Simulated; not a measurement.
# A thicker film of SrCl2 (110) from two thinner ones

In a field along its normal an insulating film takes a dipole p. Written as a length, p/(ε₀AE), it should grow by 1 − 1/ε for each ångström added.

Set-up. Plane waves with PAW datasets (the program's set soft_2), PBEsol; fluorite films relaxed at a bulk in-plane lattice constant near the measured one, then held in weak fields of both signs with a dipole correction (A is the cell's area, E the outer field).

| run | distance between the outer atoms (Å) | p/(ε₀AE) (Å) |
| --- | --- | --- |
| 4 units | 7.402 | 6.730 |
| 6 units | 12.212 | 9.953 |
| 9 units | 19.456 | ? |

**Question.** What value belongs in the row marked “?”, and how far can the other rows tell?

Two rows fix a line: slope = (9.953 − 6.730) / (12.212 − 7.402) = 0.6701, intercept 1.7698. That slope means ε = 1/(1 − 0.6701) = 3.03. At 19.456 it gives 0.6701 × 19.456 + 1.7698 = 14.807 Å, beyond the rows fitted. Rounding of the rows alone allows about ±0.003 Å there; two rows can't show whether the line holds.

The run itself gives 14.783 Å: a miss of −0.024 Å, or 0.2 % of the value. The length is met to within 1 %, though ε is more sensitive than the length: the two thickest films give ε = 3.00.

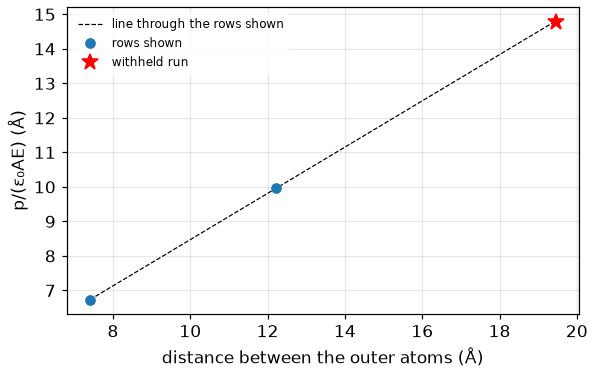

The fit and the withheld run.

**Limits.** This is the electronic response alone. A unit is one step of the cut along the normal (a plane, a pair of planes or a cell), and the layers relax along it, away from their bulk spacing where the functional's lattice constant differs from the one held.

Wall times in the study that this comes from, which may hold more runs than are used here (PBEsol, SrCl2, k-mesh 6×4×1, cutoff 420 eV), all on 4 threads of Arm Neoverse V1, shared host:

| run | atoms | runs | wall time |
| --- | --- | --- | --- |
| relaxation of atoms | 12 | 3 | 64 s to 1.8 min each |
| SCF | 12 | 2 | 24 s each |
| relaxation of atoms | 18 | 1 | 3.8 min |
| SCF | 18 | 2 | 52 to 53 s each |
| relaxation of atoms and DOS | 27 | 1 | 8.1 min |
| SCF | 27 | 2 | 2 min each |
| relaxation of atoms | 27 | 2 | 5 to 5.9 min each |
